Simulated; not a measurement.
## Single-point calculation of CdSe

CdSe (2 atoms in the cell), computed with DFT, PBE, plane waves, PAW, no spin polarisation.

The structure was built on a prototype by a generator. The geometry comes from this level: r2SCAN (a point of a series of strains). It belongs to a series of runs on one base structure; here: hydrostatic strain +1.0%.

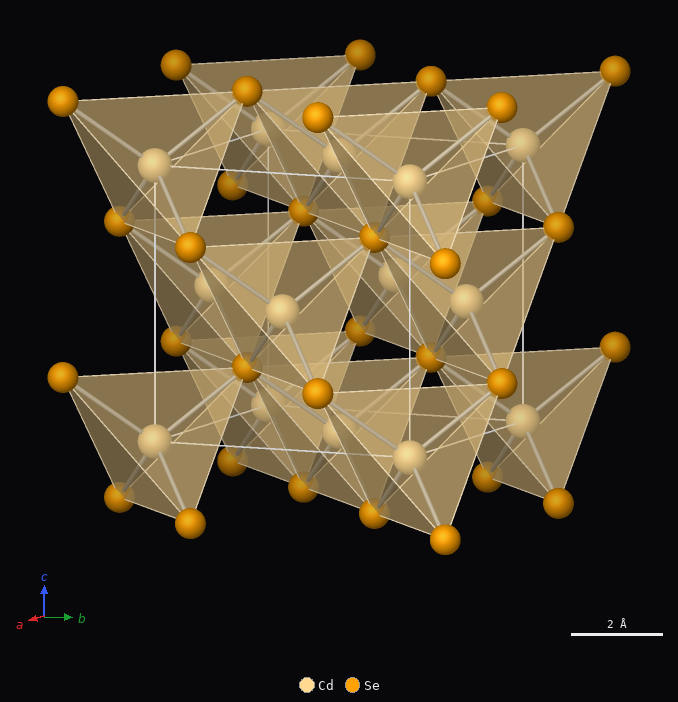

The input geometry (polyhedral view of the cell 4 times as large as that of the calculation, set on its symmetry axes, seen slightly off an axis; polyhedra are completed across the faces of the cell). An atom can appear more than once, as a periodic image.

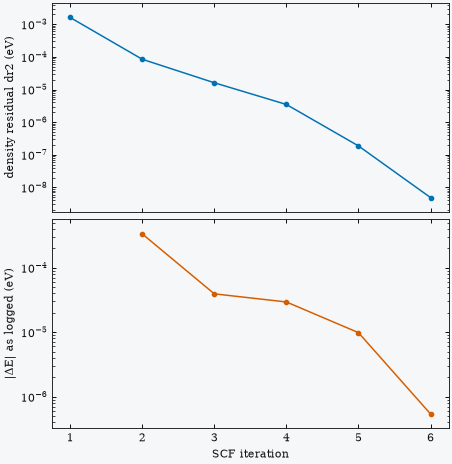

Convergence of the self-consistent field: density residual dr2 and size of the energy change against the SCF iteration. The residual falls at every step.

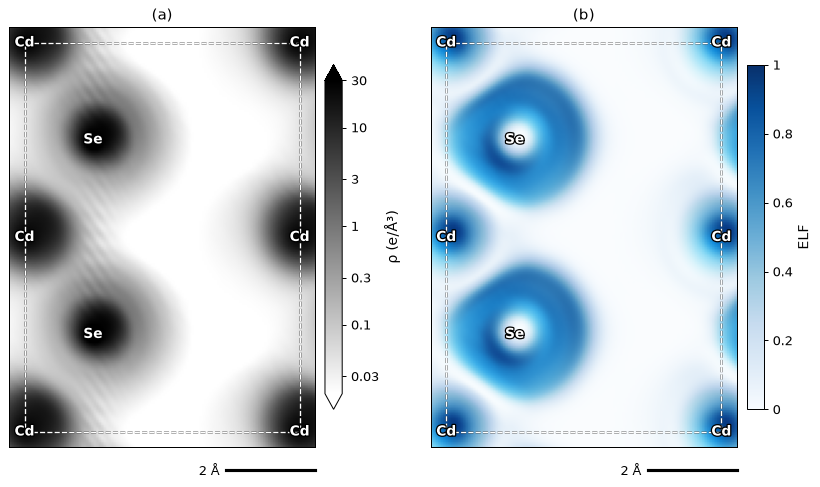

(a) valence electron density; (b) ELF on the (011) plane of the conventional cell. The section cuts through Cd and Se sites. Cd–Se (2.68 Å): ρ is about 0.36 e/Å³ halfway; the ELF peaks at about 0.80 in the valence shell of Se, 0.8 Å from its nucleus, and drops to about 0.15 between the two atoms. Away from the nuclei the density in this plane falls to 0.008 e/Å³ at its lowest. The strong features right at Cd lie inside the PAW spheres (semicore, d or f shells) and say nothing about bonding. The fields are those of the smooth PAW valence density.

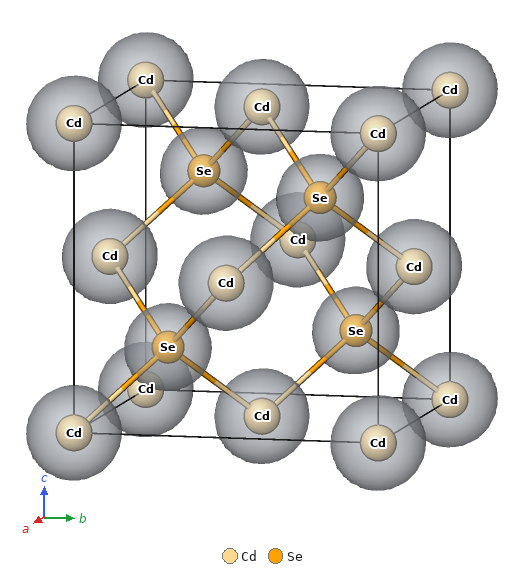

Isosurface of the valence pseudo-density at 0.8 e/Å³ (grey), seen slightly off an axis. Sticks mark near contacts. The outline is the cell set on symmetry axes. At this value the density breaks into separate islands; it holds about 80 % of the electrons treated as valence (semicore included). It is pinched off along the Cd–Se (2.68 Å) contacts. On the grid the lowest density along these lines, outside the cores, is 0.35 e/Å³ (Cd–Se, 2.68 Å).

These pictures come from the run below.

Input file
```yaml
crystal:
  lattice:
    - [0.0, 3.0984587751, 3.0984587751]
    - [3.0984587751, 0.0, 3.0984587751]
    - [3.0984587751, 3.0984587751, 0.0]
  atoms:
    - { symbol: Cd, position: [0.0, 0.0, 0.0] }
    - { symbol: Se, position: [0.25, 0.25, 0.25] }
kpoints:
  mp_grid: { grid: [8, 8, 8] }
  band_path:
    path:
      - [0.0, 0.0, 0.0]
      - [-0.5, -0.5, 0.0]
      - [-0.375, -0.375, 0.25]
      - [-0.375, 0.0, 0.375]
      - [0.0, 0.0, 0.5]
      - [-0.5, -0.25, 0.25]
    npoints: 1
hamiltonian:
  xc: pbe
scf:
  occupations: { method: fermi_dirac, width: 0.02 }
  n_extra_bands: 4
output:
  forces: true
  stress: true
  eigenvalues: true
  write_density: true
  write_potential: true
  elf: true
  volumetric_format: npy
```

Run as:
```bash
dft run input.yaml --threads 2 --pin off --max-ram 29491MiB --backend cpu --events-out ev --progress --plain --runs-dir out
```

Log
```
scf.n_extra_bands = 4 over 18 filled bands (N_el = 36.0): the run solves 22 bands
Engine: dft, x86_64-unknown-linux-gnu
Pseudopotentials: kind: paw
Pseudopotential: Cd, paw, valence charge 20, recommended cutoff 420 eV (normal), Cd.paw
Pseudopotential: Se, paw, valence charge 16, recommended cutoff 420 eV (normal), Se.paw
Functional definition: PBE
  parameter kappa = 0.804
  parameter beta = 0.06672455060314922
  exchange = pbe_x(kappa = kappa, mu = beta*pi^2/3)
  correlation = pbe_c(beta = beta)
Crystal: 2 atoms, lattice volume = 59.493 Å³
Basis set: ecut = 420 eV, 1211 PW (Γ), exchange–correlation on 60×60×60 points (8 copies of the dense FFT grid, shifted against one another)
Bands: 22, of which v1, the nominal top of the filled ones, is band 18 counted from 1 (17 counted from 0)
Symmetry: 24 space group operations
Space group: F-43m (ITA 216), of the structure as read, at distance tolerance 3.9e-5 Å
k-points: 29 of 512 (time reversal used)
Non-local potential: Cd, projectors of the file, l = 0: 3, l = 1: 2, l = 2: 2, l = 3: 1
Non-local potential: Se, projectors of the file, l = 0: 2, l = 1: 2, l = 2: 3, l = 3: 1
PAW form: soft (Blöchl's): semilocal exchange-correlation on the pseudo side does not see the compensation charge
PAW one-centre angular grid: Cd, 590 points (default); XC on 64 Gauss nodes
PAW one-centre angular grid: Se, 590 points (default); XC on 64 Gauss nodes
Initial density: superposition of atomic densities (neutral atoms: chi_scale 0, normalization atom), corrected by the library's trained network
Initial wavefunctions: pseudopotential atomic-orbital guess
Functional: x = pbe(κ = 0.804, μ = 0.2195149727645171), c = pbe(β = 0.06672455060314922)
SCF iter   1: F=—  HF=-13724.795767 eV  |F-HF|=—  |Δ(HF+E_count)|=         —  Δρ=1.12e-3  dr2=1.61e-3  ethr=1.77e-3  ⟨swp⟩=6.0  Hψ=2750  notcnv=0
preconditioner: auto → none  [insulator: Δε(μ)=0.477 eV  Ē_g=11.915 eV  σ=0.020 eV  W_gap=1.00  n_scr=14 (ndim 8)  ℏωp=20.4 eV  f_vac=0.219  D(μ)=0.00/eV (n_scr^D=0)  ε∞_Penn≈3.9]
SCF iter   2: F=—  HF=-13724.796101 eV  |F-HF|=—  |Δ(HF+E_count)|=   3.34e-4  Δρ=4.02e-4  dr2=8.45e-5  ethr=4.46e-6  ⟨swp⟩=2.0  Hψ=1247  notcnv=0
SCF iter   3: F=—  HF=-13724.796140 eV  |F-HF|=—  |Δ(HF+E_count)|=   3.93e-5  Δρ=1.62e-4  dr2=1.61e-5  ethr=2.35e-7  ⟨swp⟩=2.0  Hψ=1069  notcnv=0
SCF iter   4: F=—  HF=-13724.796170 eV  |F-HF|=—  |Δ(HF+E_count)|=   2.94e-5  Δρ=7.40e-5  dr2=3.48e-6  ethr=4.47e-8  ⟨swp⟩=2.0  Hψ=882  notcnv=0
SCF iter   5: F=—  HF=-13724.796180 eV  |F-HF|=—  |Δ(HF+E_count)|=   9.84e-6  Δρ=1.86e-5  dr2=1.87e-7  ethr=9.67e-9  ⟨swp⟩=2.0  Hψ=899  notcnv=0
SCF iter   6: F=-13724.796180 eV  HF=-13724.796180 eV  |F-HF|=1.57e-8  |Δ(HF+E_count)|=   5.40e-7  Δρ=3.08e-6  dr2=4.89e-9  ethr=2.78e-10  ⟨swp⟩=9.5  Hψ=4302  notcnv=0
SCF 1 converged in 6 iterations: F = -13724.796180 eV  dr2 = 4.89e-9
  greatest PAW one-centre occupation: 1.000 electrons in one spin orbital (limit 2), on the Cd atom at site 0 (counted from 0), in its partial waves of l = 0
NSCF: frozen V_eff on 6 k-points
SCF converged after 6 iterations
Free energy (F): -13724.796180 eV
Harris-Foulkes:  -13724.796180 eV  (|F-HF|=1.57e-8)
Internal energy: -13724.796180 eV  (E = F + TS)
E sigma→0 (E₀):  -13724.796180 eV
Entropy (-TS):   -0.000000 eV (-0.000 meV/atom)
Fermi energy:    6.952423 eV
--- Per-component energies (eV) ---
  E_band       = -913.619539
  E_kinetic    = 622.769039
  E_local      = -6505.183173  (includes V_loc(G=0)·N_el)
  E_nonlocal   = -562.147824
  E_hartree    = 3085.911631
  E_xc         = -280.512756
  E_vxc        = -319.198893  (∫ρ·V_xc dr)
  E_paw        = -5994.902339  (= ΣΔE_a)
  E_vpaw       = -321.679454  (= ΣTr[D̂ρ^β])
  E_aug_tail   = -0.000621  (compensation charges beyond the density's cutoff)
  E_ewald      = -4090.730137
  E_smearing   = -0.000000  (= −TS)
  E_closure    = -0.000000  (closes the sum)
  Σ components = -13724.796180   (vs F -13724.796180, Δ=0.00e0)
--- Forces (eV/Å), atoms counted from 1 ---
  atom   1  Cd     0.00000000    -0.00000000    -0.00000000
  atom   2  Se    -0.00000000     0.00000000    -0.00000000
  max |Σ_I F_I| component: 5.55e-17 eV/Å
--- Stress (GPa, compression-positive) ---
       -0.020912      -0.000000      -0.000000
        0.000000      -0.020912       0.000000
       -0.000000       0.000000      -0.020912
  P = ⅓ Tr σ = -0.0209 GPa (-0.209 kbar)
--- Band table (eV; the first three rows and the last of 29) ---
  k-point 0: bands = ["-94.8345", "-55.9029", "-55.9029", "-55.9029", "-39.8516", "-39.8516", "-39.8516", "-39.8488", "-39.8488", "-5.5992", "-1.0618", "-1.0618", "-1.0618", "-0.7442", "-0.7442", "6.6943", "6.6943", "6.6943", "7.1881", "12.6299", "12.6299", "12.6299"]
  k-point 1: bands = ["-94.8345", "-55.9030", "-55.9029", "-55.9029", "-39.8516", "-39.8516", "-39.8516", "-39.8488", "-39.8488", "-5.5521", "-1.0472", "-1.0472", "-1.0169", "-0.7448", "-0.7448", "5.5258", "6.5827", "6.5827", "8.1815", "12.3995", "12.8175", "12.8175"]
  k-point 2: bands = ["-94.8345", "-55.9030", "-55.9030", "-55.9030", "-39.8516", "-39.8516", "-39.8516", "-39.8488", "-39.8488", "-5.4373", "-1.0151", "-1.0151", "-0.8697", "-0.7422", "-0.7422", "4.1736", "6.3348", "6.3348", "8.8860", "12.5624", "13.1174", "13.1174"]
  k-point 28: bands = ["-94.8345", "-55.9031", "-55.9031", "-55.9030", "-39.8516", "-39.8516", "-39.8515", "-39.8488", "-39.8488", "-5.1708", "-0.8997", "-0.8993", "-0.7729", "-0.7385", "-0.3305", "2.9697", "4.6669", "4.7176", "11.4861", "11.9130", "13.0575", "14.2941"]
```

File bands.tsv
```
# k_distance	band_0	band_1	band_2	band_3	band_4	band_5	band_6	band_7	band_8	band_9	band_10	band_11	band_12	band_13	band_14	band_15	band_16	band_17	band_18	band_19	band_20	band_21
# fermi_ev = 6.952423
# lock_threshold_ev = 1e-6
# [0, 0, 0] at k_distance = 0.000000
# [-0.5, -0.5, 0] at k_distance = 1.013921
# [-0.375, -0.375, 0.25] at k_distance = 1.372396
# [-0.375, 0, 0.375] at k_distance = 1.993294
# [0, 0, 0.5] at k_distance = 2.614191
# [-0.5, -0.25, 0.25] at k_distance = 3.331141
# levels_relative_to = fermi_ev
# free_energy_ev = -13724.796180
# largest_residual_norms_ev = 6.269e-4 8.349e-4 7.649e-4 1.010e-3 2.257e-4 3.893e-4 4.834e-4 1.360e-4 1.814e-4 2.560e-4 1.590e-4 1.520e-4 1.732e-4 1.212e-4 1.505e-4 4.015e-4 7.571e-4 1.168e-3 5.201e-4 6.921e-4 6.725e-4 9.453e-4
0.000000	-101.786970	-62.855371	-62.855371	-62.855371	-46.803987	-46.803987	-46.803987	-46.801243	-46.801243	-12.551602	-8.014269	-8.014269	-8.014269	-7.696600	-7.696600	-0.258079	-0.258079	-0.258079	0.235685	5.677459	5.677459	5.677459
1.013921	-101.786964	-62.855556	-62.855441	-62.855441	-46.804093	-46.803942	-46.803942	-46.801246	-46.801190	-12.122511	-7.841723	-7.793176	-7.793176	-7.647149	-7.384553	-4.084605	-1.924758	-1.924758	2.988111	3.443946	8.577290	9.626384
1.372396	-101.786964	-62.855524	-62.855478	-62.855418	-46.804055	-46.803972	-46.803948	-46.801235	-46.801200	-12.131787	-7.873378	-7.827774	-7.751675	-7.671461	-7.314171	-4.013063	-2.537241	-1.621812	3.451943	4.773674	7.854911	8.180549
1.993294	-101.786964	-62.855524	-62.855478	-62.855418	-46.804055	-46.803972	-46.803948	-46.801235	-46.801200	-12.131787	-7.873378	-7.827774	-7.751675	-7.671461	-7.314171	-4.013063	-2.537241	-1.621812	3.451943	4.773674	7.854911	8.180549
2.614191	-101.786966	-62.855564	-62.855396	-62.855396	-46.804042	-46.803966	-46.803966	-46.801222	-46.801222	-12.225380	-7.933764	-7.933764	-7.676644	-7.676644	-7.442452	-4.323555	-0.929813	-0.929813	2.064971	6.176598	6.176598	6.980016
3.331141	-101.786963	-62.855505	-62.855480	-62.855428	-46.804035	-46.803998	-46.803942	-46.801231	-46.801202	-12.123183	-7.852089	-7.851737	-7.725321	-7.690972	-7.282926	-3.982752	-2.285506	-2.234835	4.533683	4.960621	6.105034	7.341700
```

File rho_z.tsv
```
# z_ang	rho[e/angstrom^3]
# format = dft-planar-average/11
# lattice	0.000000000	3.098458775	3.098458775
# lattice	3.098458775	0.000000000	3.098458775
# lattice	3.098458775	3.098458775	0.000000000
# sites	2
# site	48	0.000000000	0.000000000	0.000000000
# site	34	1.549229388	1.549229388	1.549229388
0.000000	1.351737e0
0.146063	1.317053e0
0.292125	1.183278e0
0.438188	1.026652e0
0.584251	9.386765e-1
0.730314	9.834948e-1
0.876376	1.138032e0
1.022439	1.267627e0
1.168502	1.223235e0
1.314565	9.896230e-1
1.460627	6.892644e-1
1.606690	4.438601e-1
1.752753	2.884589e-1
1.898816	2.008540e-1
2.044878	1.513674e-1
2.190941	1.200263e-1
2.337004	9.695843e-2
2.483067	7.975826e-2
2.629129	6.850507e-2
2.775192	6.269104e-2
2.921255	6.268692e-2
3.067318	7.034104e-2
3.213380	8.944909e-2
3.359443	1.293623e-1
3.505506	2.065843e-1
3.651569	3.401414e-1
3.797631	5.394511e-1
3.943694	7.899805e-1
4.089757	1.048987e0
4.235820	1.255206e0
```

File v_z.tsv
```
# z_ang	v_es[eV]	v_tot[eV]
# format = dft-planar-average/11
# xc	pbe
# density_cutoff_ev	1680
# datasets	Cd=:simpson_from_first_knot:soft	Se=:simpson_from_first_knot:soft
# lattice	0.000000000	3.098458775	3.098458775
# lattice	3.098458775	0.000000000	3.098458775
# lattice	3.098458775	3.098458775	0.000000000
# sites	2
# site	48	0.000000000	0.000000000	0.000000000
# site	34	1.549229388	1.549229388	1.549229388
0.000000	2.910135e0	-8.114558e0
0.146063	2.189139e0	-9.123562e0
0.292125	1.741003e0	-9.701705e0
0.438188	1.685878e0	-9.775044e0
0.584251	1.977517e0	-9.422065e0
0.730314	2.517008e0	-8.743300e0
0.876376	3.229485e0	-7.799329e0
1.022439	4.038420e0	-6.658778e0
1.168502	4.833159e0	-5.460062e0
1.314565	5.500689e0	-4.333088e0
1.460627	6.029638e0	-3.297713e0
1.606690	6.524600e0	-2.268939e0
1.752753	7.088718e0	-1.159288e0
1.898816	7.814026e0	9.296107e-2
2.044878	8.716763e0	1.502020e0
2.190941	9.633902e0	2.909068e0
2.337004	1.030891e1	4.017492e0
2.483067	1.065244e1	4.732825e0
2.629129	1.075993e1	5.112057e0
2.775192	1.068953e1	5.148135e0
2.921255	1.045676e1	4.931381e0
3.067318	1.004067e1	4.442580e0
3.213380	9.385423e0	3.468557e0
3.359443	8.532562e0	2.056611e0
3.505506	7.606351e0	4.510272e-1
3.651569	6.706645e0	-1.193250e0
3.797631	5.873046e0	-2.776630e0
3.943694	5.101687e0	-4.263791e0
4.089757	4.380572e0	-5.646343e0
4.235820	3.672476e0	-6.915321e0
```

Summary

- outcome: converged
- space group (tolerance 0.01 Å): F-43m (216)
- electrons treated: 36
- free energy: −13724.7962 eV
- Fermi energy: 6.952 eV
- band gap: 0.49 eV
- pressure: −0.02 GPa
- largest force (length of the vector): under 0.001 eV/Å
- hardware: 2 threads of AMD EPYC (Zen 3), 1656 GiB of memory available, shared host
- wall time: 1.7 s (CPU time 3.1 s)
- peak memory: 0.49 GiB
